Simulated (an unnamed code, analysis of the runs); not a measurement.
# Scatterers in a linear Pt chain, part 4 of 5

Wanted: T(E), conductance and thermopower of the chain with each of a few defects.

unnamed code; DFT PBE, plane waves, PAW; relaxation of a chain's period (the session's first sound run).

So far. Step 6 (Conductance and thermopower from T(E)): The thermopower is -9.08 μV/K. The Lorenz ratio is 0.88, where the Wiedemann-Franz law gives 1. Moving the level by up to 0.1 eV either way gives -33 to 2.1 μV/K. Step 7 (Transmission): The conductance is 1.66 G₀, with 4 channels a spin open in the lead. The lead's Hamiltonian steps by 30.9 meV, which the program calls too much for a lead.

### Step 8. Conductance and thermopower from T(E)

This step: Landauer integrals over the computed T(E), interpolated linearly between its energies (analysis of the runs above).

Numbers from this step:

* conductance at 300 K, interpolated from T(E): 1.661 G₀
* thermopower at 300 K: 5.481 μV/K
* Lorenz number over L0: 0.9947

T(E) held rigid; rough near sharp steps of T(E). Table of conductance at 300 K by shift of the leads' level:

```
shift of the leads' level (eV)  conductance at 300 K (G₀)
                          -1.6                       2.21
                          -1.4                       2.48
                          -1.2                       2.49
                          -1.0                       3.02
                          -0.8                       3.03
                          -0.6                       3.27
                          -0.4                       2.67
                          -0.2                       1.96
                           0.0                       1.66
                           0.2                       1.39
                           0.4                       1.20
                           0.6                       1.12
                           0.8                       1.03
                           1.0                      0.971
                           1.2                      0.903
                           1.4                      0.839
                           1.6                      0.778
```

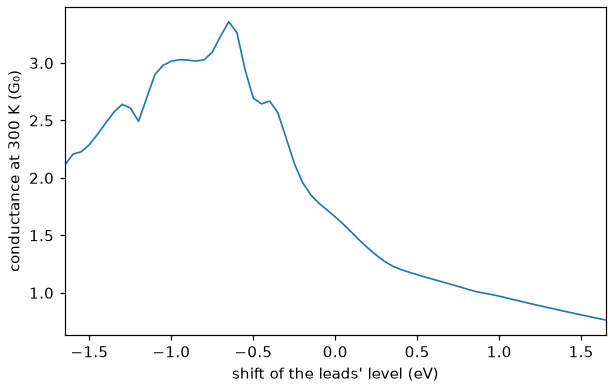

Conductance at 300 K against shift of the leads' level.

T(E) held rigid; rough near sharp steps of T(E). Table of thermopower at 300 K by shift of the leads' level:

```
shift of the leads' level (eV)  thermopower at 300 K (μV/K)
                         -1.50                        -5.02
                         -1.25                         4.71
                         -1.00                        -1.22
                         -0.75                        -4.76
                         -0.50                         8.04
                         -0.25                         13.3
                          0.00                         5.48
                          0.25                         6.26
                          0.50                         2.72
                          0.75                         2.92
                          1.00                         2.47
                          1.25                         2.68
                          1.50                         2.76
```

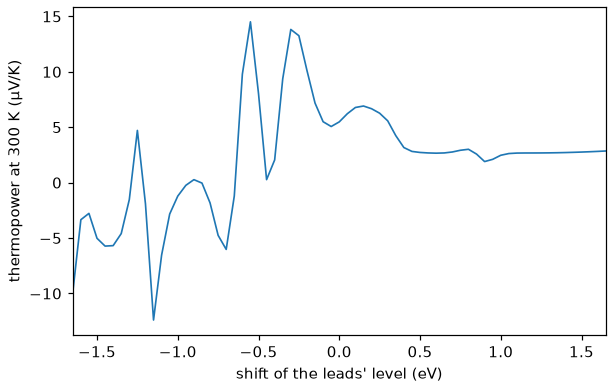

Thermopower at 300 K, plotted against shift of the leads' level.

The two levels move by half the bias each and T(E) is held rigid. The current from the zero-bias T(E) by bias:

```
bias (V)  current from the zero-bias T(E) (μA)
   0.000                                     0
   0.100                                  12.9
   0.200                                  25.7
   0.300                                  38.5
   0.400                                  51.4
   0.500                                  64.5
   0.600                                  78.2
   0.700                                  92.6
   0.800                                   108
   0.900                                   122
   1.000                                   137
   1.100                                   153
   1.200                                   169
   1.300                                   186
   1.400                                   203
   1.500                                   220
   1.600                                   235
   1.700                                   251
   1.800                                   267
   1.900                                   282
   2.000                                   298
```

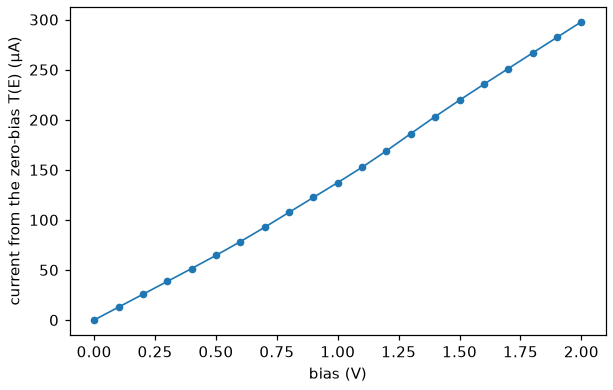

Current from the zero-bias T(E), plotted against bias.

The thermopower is 5.48 μV/K. The Lorenz ratio is 0.99, where the Wiedemann-Franz law gives 1. Moving the level by up to 0.1 eV either way gives 5.1 to 6.8 μV/K.

### Step 9. Relaxing the junction

This step: DFT PBE, plane waves, PAW; relaxation of a junction in a chain, ends held (unnamed code).

System of this step: linear Pt chain, one Pt replaced by Hg. The cell holds 13 atoms: 12 Pt and 1 Hg. Cell: a = 7.500 Å, b = 7.500 Å, c = 30.498 Å, α = 90.0°, β = 90.0°, γ = 90.0°. Regions: held atoms, 8 atoms (8 Pt); free atoms, 5 atoms (4 Pt and 1 Hg). Vacuum lies along a and b. The structure's axis is c.

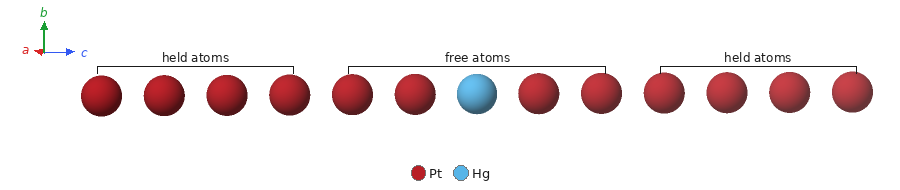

The cell of this step (platinum red, mercury blue).

5 atoms at the defect are free to relax, while 8 stay where the perfect chain has them, so that the ends still repeat as a lead.

File input.yaml:

```yaml
crystal:
  lattice:
    - [7.5, 0.0, 0.0]
    - [0.0, 7.5, 0.0]
    - [0.0, 0.0, 30.4977103835]
  atoms:
    - { symbol: Pt, position: [0.5, 0.5, 0.0] }
    - { symbol: Pt, position: [0.5, 0.5, 0.077104679] }
    - { symbol: Pt, position: [0.5, 0.5, 0.154209359] }
    - { symbol: Pt, position: [0.5, 0.5, 0.231314038] }
    - { symbol: Pt, position: [0.5, 0.5, 0.308418718] }
    - { symbol: Pt, position: [0.5, 0.5, 0.385523397] }
    - { symbol: Hg, position: [0.5, 0.5, 0.46144766] }
    - { symbol: Pt, position: [0.5, 0.5, 0.537371923] }
    - { symbol: Pt, position: [0.5, 0.5, 0.614476603] }
    - { symbol: Pt, position: [0.5, 0.5, 0.691581282] }
    - { symbol: Pt, position: [0.5, 0.5, 0.768685962] }
    - { symbol: Pt, position: [0.5, 0.5, 0.845790641] }
    - { symbol: Pt, position: [0.5, 0.5, 0.922895321] }
kpoints:
  mp_grid: { grid: [1, 1, 2] }
scf:
  occupations: { method: fermi_dirac, width: 0.05 }
hamiltonian:
  xc: pbe
relax:
  constraints: [{ sites: [0, 1, 2, 3, 9, 10, 11, 12] }]
  f_tol: 0.03
  max_steps: 40
```

Command:

```bash
$ dft run input.yaml --threads 4 --pin off --max-ram 8192MiB --backend cpu --events-out ev --progress --plain --runs-dir out
```

Numbers of over 12 decimals in the logs are rounded to 6 here.

The log of the run:

```text
[...]
Crystal: 13 atoms, lattice volume = 1715.496 Å³
Basis set: ecut = 420 eV, 33661 PW (Γ), exchange–correlation on 108×108×432 points (8 copies of the dense FFT grid, shifted against one another)
Bands: 142, of which v1, the nominal top of the filled ones, is band 118 counted from 1 (117 counted from 0)
Symmetry: 16 space group operations
[...]
k-points: 2
[...]
SCF iter   1: F=—  HF=-164056.763853 eV  |F-HF|=—  |Δ(HF+E_count)|=         —  Δρ=9.33e-3  dr2=1.46e1  ethr=1.77e-3  ⟨swp⟩=6.5  Hψ=996  notcnv=0  defer=11
[...]
SCF iter   9: F=-164056.625289 eV  HF=-164056.625294 eV  |F-HF|=5.05e-6  |Δ(HF+E_count)|=   3.94e-6  Δρ=1.27e-5  dr2=6.05e-6  ethr=9.53e-9  ⟨swp⟩=4.0  Hψ=878  notcnv=0
SCF 1 converged in 9 iterations: F = -164056.625289 eV  dr2 = 6.05e-6
[...]
relax step   1: F+E_penalty+E_count = -164056.62528917 eV  Δ(F+E_penalty+E_count) = +0.000e0 eV  max|allowed force component| = 3.809e0 eV/Å  Δτ_max = 0.0000 Å  (9 SCF iters, dr2 threshold 2.25e-5 eV, accepted)
[...]
SCF iter   1: F=—  HF=-164057.597002 eV  |F-HF|=—  |Δ(HF+E_count)|=         —  Δρ=1.39e-2  dr2=1.18e1  ethr=3.10e-3  ⟨swp⟩=4.5  Hψ=750  notcnv=0  defer=5
[...]
SCF iter   8: F=-164057.237979 eV  HF=-164057.238050 eV  |F-HF|=7.11e-5  |Δ(HF+E_count)|=   2.07e-5  Δρ=3.45e-5  dr2=8.00e-5  ethr=4.24e-8  ⟨swp⟩=3.0  Hψ=933  notcnv=0
SCF 2 converged in 8 iterations: F = -164057.237979 eV  dr2 = 8.00e-5
relax step   2: F+E_penalty+E_count = -164057.23797916 eV  Δ(F+E_penalty+E_count) = -6.127e-1 eV  max|allowed force component| = 6.823e-1 eV/Å  Δτ_max = 0.1953 Å  (8 SCF iters, dr2 threshold 1.00e-4 eV, accepted)
SCF iter   1: F=—  HF=-164057.278753 eV  |F-HF|=—  |Δ(HF+E_count)|=         —  Δρ=2.94e-3  dr2=5.70e-1  ethr=2.29e-3  ⟨swp⟩=3.0  Hψ=379  notcnv=0  defer=21
[...]
SCF iter   7: F=-164057.265168 eV  HF=-164057.265182 eV  |F-HF|=1.42e-5  |Δ(HF+E_count)|=   1.60e-7  Δρ=1.39e-5  dr2=1.51e-5  ethr=1.23e-8  ⟨swp⟩=3.0  Hψ=891  notcnv=0
SCF 3 converged in 7 iterations: F = -164057.265168 eV  dr2 = 1.51e-5
relax step   3: F+E_penalty+E_count = -164057.26516792 eV  Δ(F+E_penalty+E_count) = -2.719e-2 eV  max|allowed force component| = 1.430e-1 eV/Å  Δτ_max = 0.0422 Å  (7 SCF iters, dr2 threshold 2.91e-5 eV, accepted)
[...]
relax step   4: F+E_penalty+E_count = -164057.26625759 eV  Δ(F+E_penalty+E_count) = -1.090e-3 eV  max|allowed force component| = 1.142e-3 eV/Å  Δτ_max = 0.0068 Å  (7 SCF iters, dr2 threshold 1.28e-6 eV, accepted)
[...]
SCF iter   2: F=-164057.266258 eV  HF=-164057.266258 eV  |F-HF|=4.12e-8  |Δ(HF+E_count)|=   2.54e-5  Δρ=1.33e-6  dr2=6.01e-8  ethr=4.24e-11  ⟨swp⟩=3.0  Hψ=930  notcnv=0
SCF 5 converged in 2 iterations: F = -164057.266258 eV  dr2 = 6.01e-8
relax step   5: F+E_penalty+E_count = -164057.26625781 eV  Δ(F+E_penalty+E_count) = -2.253e-7 eV  max|allowed force component| = 9.735e-4 eV/Å  Δτ_max = 0.0000 Å  (2 SCF iters, accepted)
SCF converged after 2 iterations
Free energy (F): -164057.266258 eV
[...]
Internal energy: -164057.051994 eV  (E = F + TS)
E sigma→0 (E₀):  -164057.159126 eV
Entropy (-TS):   -0.214264 eV (-16.482 meV/atom)
Fermi energy:    -2.601385 eV
[...]
--- Forces (eV/Å), atoms counted from 1 ---
  atom   1  Pt    -0.00000000    -0.00000000    -0.05338172
  atom   2  Pt    -0.00000000    -0.00000000     0.04416967
  atom   3  Pt    -0.00000000    -0.00000000     0.29036395
  atom   4  Pt    -0.00000000    -0.00000000    -1.74248347
  atom   5  Pt    -0.00000000    -0.00000000    -0.00029903
  atom   6  Pt    -0.00000000     0.00000000    -0.00097353
  atom   7  Hg    -0.00000000     0.00000000     0.00000000
  atom   8  Pt     0.00000000     0.00000000     0.00097353
  atom   9  Pt    -0.00000000    -0.00000000     0.00029903
  atom  10  Pt    -0.00000000    -0.00000000     1.74248347
  atom  11  Pt    -0.00000000     0.00000000    -0.29036395
  atom  12  Pt    -0.00000000     0.00000000    -0.04416967
  atom  13  Pt    -0.00000000    -0.00000000     0.05338172
  max |Σ_I F_I| component: 1.11e-16 eV/Å
--- Relaxed structure (5 steps of the walk, 5 accepted, 0 SCFs on fresh bases) ---
  F+E_penalty+E_count = -164057.26625781 eV   max|allowed force component| = 9.735e-4 eV/Å
  atoms:
    - { symbol: Pt, position: [0.5, 0.5, -2.692307941758283e-10] }
    - { symbol: Pt, position: [0.5, 0.5, 0.077105] }
    - { symbol: Pt, position: [0.5, 0.5, 0.154209] }
    - { symbol: Pt, position: [0.5, 0.5, 0.231314] }
    - { symbol: Pt, position: [0.5, 0.5, 0.305288] }
    - { symbol: Pt, position: [0.5, 0.5, 0.380279] }
    - { symbol: Hg, position: [0.5, 0.5, 0.461448] }
    - { symbol: Pt, position: [0.5, 0.5, 0.542617] }
    - { symbol: Pt, position: [0.5, 0.5, 0.617607] }
    - { symbol: Pt, position: [0.5, 0.5, 0.691581] }
    - { symbol: Pt, position: [0.5, 0.5, 0.768686] }
    - { symbol: Pt, position: [0.5, 0.5, 0.845791] }
    - { symbol: Pt, position: [0.5, 0.5, 0.922895] }
```

It took 33 s on 4 threads of Arm Neoverse V1, shared host; peak memory 2.4 GiB.

The steps of the relaxation:

```
step  energy less that of the first step (eV)  largest force component (eV/Å)
   1                                   0.0000                          3.8085
   2                                  -0.6127                          0.6823
   3                                  -0.6399                          0.1430
   4                                  -0.6410                          0.0011
   5                                  -0.6410                          0.0010
```

Forces are held to the 16 operations that the run works with; a distortion that breaks them can't arise in this run.

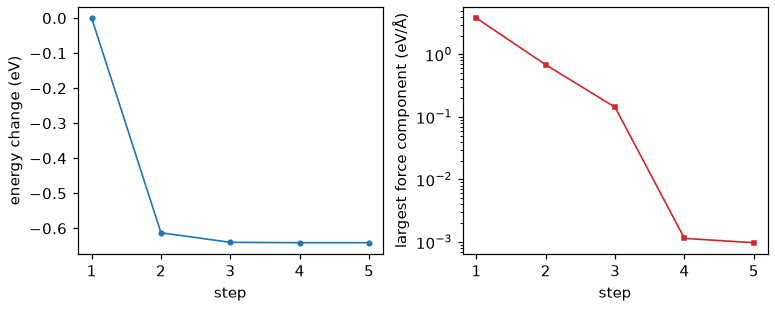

Energy and largest force along the relaxation.

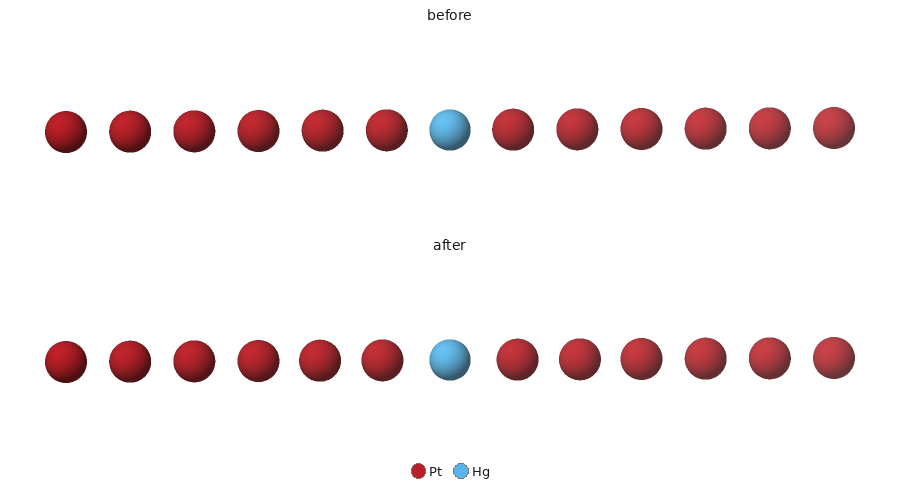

Before and after, at one scale.

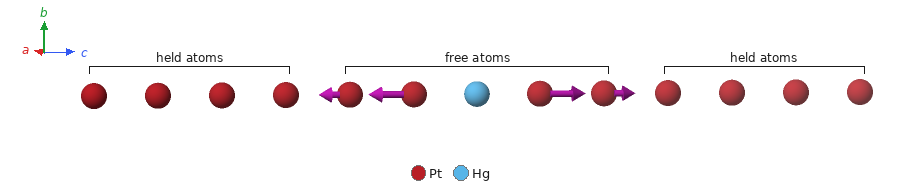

Displacements in the relaxation, exaggerated; the longest in the cell stands for 0.16 Å.

The atoms that moved most (Å):

```
atom     dx     dy      dz  length
 Pt8  0.000  0.000   0.160   0.160
 Pt6  0.000  0.000  -0.160   0.160
 Pt5  0.000  0.000  -0.095   0.095
 Pt9  0.000  0.000   0.095   0.095
```

This step gave:

```yaml
energy_at_zero_smearing: -164057.1591 eV
```

The largest force component on a free atom ends at 0.001 eV/Å, under the limit of 0.03. Hg ends nearest to Pt at 2.48 Å and Pt at 2.48 Å.

### Step 10. Transmission between the leads

This step: DFT PBE, plane waves, PAW; transmission of a junction in a chain (unnamed code).

The transmission is computed for this geometry in the same way.

File input.yaml:

```yaml
crystal:
  lattice:
    - [7.5, 0.0, 0.0]
    - [0.0, 7.5, 0.0]
    - [0.0, 0.0, 30.4977103835]
  atoms:
    - { symbol: Pt, position: [0.5, 0.5, -3.0e-10] }
    - { symbol: Pt, position: [0.5, 0.5, 0.0771046792] }
    - { symbol: Pt, position: [0.5, 0.5, 0.1542093587] }
    - { symbol: Pt, position: [0.5, 0.5, 0.2313140382] }
    - { symbol: Pt, position: [0.5, 0.5, 0.3052881313] }
    - { symbol: Pt, position: [0.5, 0.5, 0.3802785578] }
    - { symbol: Hg, position: [0.5, 0.5, 0.4614476602] }
    - { symbol: Pt, position: [0.5, 0.5, 0.5426167627] }
    - { symbol: Pt, position: [0.5, 0.5, 0.6176071892] }
    - { symbol: Pt, position: [0.5, 0.5, 0.6915812822] }
    - { symbol: Pt, position: [0.5, 0.5, 0.7686859617] }
    - { symbol: Pt, position: [0.5, 0.5, 0.8457906412] }
    - { symbol: Pt, position: [0.5, 0.5, 0.9228953207] }
kpoints:
  mp_grid: { grid: [1, 1, 4] }
scf:
  occupations: { method: fermi_dirac, width: 0.05 }
hamiltonian:
  xc: pbe
output:
  transmission:
    e_range: [-2, 2]
    de: 0.035
    kmesh: [1, 1]
    reduced_basis: true
    leads: [[12, 0]]
  dos: { projected: true, e_range: [-4, 3] }
  write_potential: true
  write_density: true
  volumetric_format: npy
```

The log of the run:

```text
[...]
Crystal: 13 atoms, lattice volume = 1715.496 Å³
Basis set: ecut = 420 eV, 33661 PW (Γ)
Bands: 142, of which v1, the nominal top of the filled ones, is band 118 counted from 1 (117 counted from 0)
Symmetry: 16 space group operations
[...]
k-points: 3 of 4
[...]
SCF iter   1: F=—  HF=-164057.505188 eV  |F-HF|=—  |Δ(HF+E_count)|=         —  Δρ=1.11e-2  dr2=1.95e1  ethr=1.77e-3  ⟨swp⟩=6.0  Hψ=1531  notcnv=0  defer=11
[...]
SCF iter  13: F=-164057.295041 eV  HF=-164057.295042 eV  |F-HF|=6.53e-8  |Δ(HF+E_count)|=   1.91e-8  Δρ=1.35e-6  dr2=8.70e-8  ethr=4.24e-11  ⟨swp⟩=19.3  Hψ=1423  notcnv=0
SCF 1 converged in 13 iterations: F = -164057.295041 eV  dr2 = 8.70e-8
[...]
transmission: 38 of 228 steps passed
transmission: 76 of 228 steps passed
[...]
transmission: 228 of 228 steps passed
[...]
SCF converged after 13 iterations
Free energy (F): -164057.295041 eV
[...]
Internal energy: -164057.090832 eV  (E = F + TS)
E sigma→0 (E₀):  -164057.192937 eV
Entropy (-TS):   -0.204209 eV (-15.708 meV/atom)
Fermi energy:    -2.621699 eV
[...]
--- Band table (eV) ---
  k-point 0: bands = [... 114 lower, -3.0470, -2.7152, -2.6005, -2.5634, -2.5634, -2.5372, -2.4611, -2.3273, ... 20 higher]
  k-point 1: bands = [... 114 lower, -3.0766, -2.8905, -2.6761, -2.6670, -2.6670, -2.4752, -2.3246, -2.1810, ... 20 higher]
  k-point 2: bands = [... 114 lower, -3.0998, -3.0611, -2.7638, -2.7638, -2.6554, -2.4897, -2.3211, -2.1012, ... 20 higher]
--- Transmission ---
  basis      : 497 plane waves across, 38 finite elements along
  points     : 1, standing for a mesh of 1 x 1
[...]
filled         : 47.9 meV under the level at which it is neutral
    channels       : 4.000000e0 a spin
[...]
junction   : crystal 0 to crystal 0, -0.48 to 27.67 Å
    transmission   : 1.654915e0 a spin
[...]
conductance    : 2.2843e14 S/m² at 300 K (2.2850e14 on every other energy)
[...]
resistance     : 2.5628e-3 Ω µm² beyond half of each lead's own
```

It took 69 s on 4 threads; peak memory 3.3 GiB.

This step gave:

| Quantity | Value |
| --- | --- |
| energy at zero smearing | -164057.1929 eV |
| transmission at the energy nearest the Fermi level, one spin | 1.655 |
| step of the lead's Hamiltonian | 21.2 meV |
| conductance of the junction | 1.658 G₀ |

The transmission, one spin by energy, zero at the Fermi level:

```
energy (eV)  transmission, one spin
     -2.000                    1.27
     -1.930                    1.33
     -1.790                    1.08
     -1.615                    1.21
     -1.405                    1.17
     -1.195                    1.15
     -0.985                    1.19
     -0.810                    1.25
     -0.600                    1.36
     -0.565                    2.01
     -0.390                    1.41
     -0.215                    1.50
     -0.005                    1.65
      0.170                    1.74
      0.205                    1.74
      0.415                    1.73
      0.590                    1.59
      0.800                    1.23
      1.010                   0.999
      1.185                   1.000
      1.395                   1.000
      1.605                   1.000
      1.815                   0.999
```

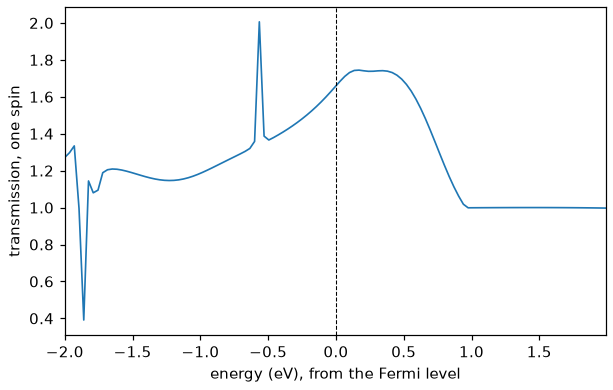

Transmission, one spin against energy.

[end of part 4 of 5]

[Logs are printed without paths, hosts, clocks, repeated set-up lines and the standing remarks that a program may print on its own settings, such as how far it seeks lower states.]

[Hosts, paths, dates, database ids (printed as entryN), source tags and the programs' standing remarks are cut or masked in the printed files.]
